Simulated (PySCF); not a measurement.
```yaml
atoms:
  - { symbol: C, position_ang: [3.0152, 0.2434, -0.3975] }
  - { symbol: C, position_ang: [1.7480, 0.3098, -0.0344] }
  - { symbol: F, position_ang: [1.1366, 1.5257, -0.0284] }
  - { symbol: C, position_ang: [0.8363, -0.7906, 0.3578] }
  - { symbol: Si, position_ang: [-0.4771, -1.1679, -0.9908] }
  - { symbol: C, position_ang: [-1.6576, 0.3291, -1.1486] }
  - { symbol: C, position_ang: [-2.3756, 0.5461, 0.1397] }
  - { symbol: N, position_ang: [-2.0837, 1.3382, 1.0668] }
  - { symbol: H, position_ang: [3.5318, -0.6965, -0.4160] }
  - { symbol: H, position_ang: [3.5654, 1.1241, -0.6752] }
  - { symbol: H, position_ang: [1.4256, -1.6807, 0.5642] }
  - { symbol: H, position_ang: [0.3181, -0.5065, 1.2762] }
  - { symbol: H, position_ang: [-1.2269, -2.3503, -0.5573] }
  - { symbol: H, position_ang: [0.1956, -1.4021, -2.2723] }
  - { symbol: H, position_ang: [-1.0813, 1.2186, -1.4091] }
  - { symbol: H, position_ang: [-2.3733, 0.1368, -1.9468] }
  - { symbol: H, position_ang: [-3.2442, -0.0870, 0.3062] }
  - { symbol: H, position_ang: [-1.2618, 1.9160, 0.8893] }
```

Geometry: GFN2-xTB.

Level of theory: PySCF 2.14.0, CAM-B3LYP/def2-SVPD, SCF density, gas phase.

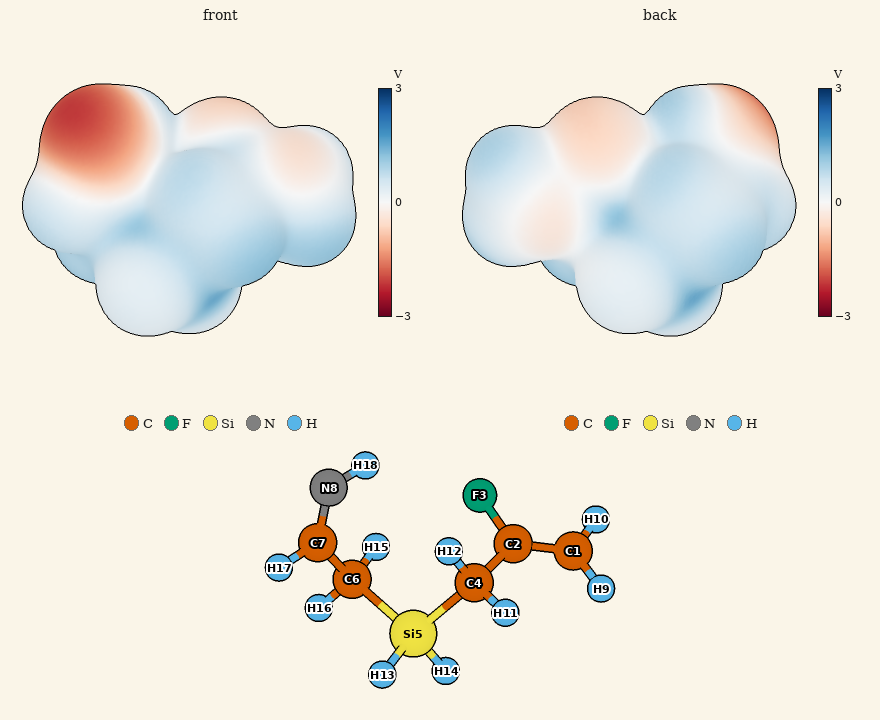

C5H10FNSi (SMILES [H]/N=C\C[SiH2]CC(=C)F). The molecular electrostatic potential painted on the density surface at 0.002 e/bohr³, seen from the front and from behind; red is negative and blue positive. The bare structure is drawn below in the same view.

**Which sites attract a positive test charge, and which a negative one?**

A positive charge is drawn to the negative regions and a negative charge to the positive ones. The most negative region (about −2.1 V, or −48 kcal/mol for a unit charge) lies over N8, the most positive (about +1.4 V, or +32 kcal/mol for a unit charge) over Si5. N8 is a likely acceptor of a hydrogen bond.

Timing: the TDDFT CAM-B3LYP/def2-SVPD run behind this (18 atoms in its input) took 91 s (wall time) on one thread of Arm Neoverse V1, with a peak memory of 1.2 GiB. The host was shared with other jobs.
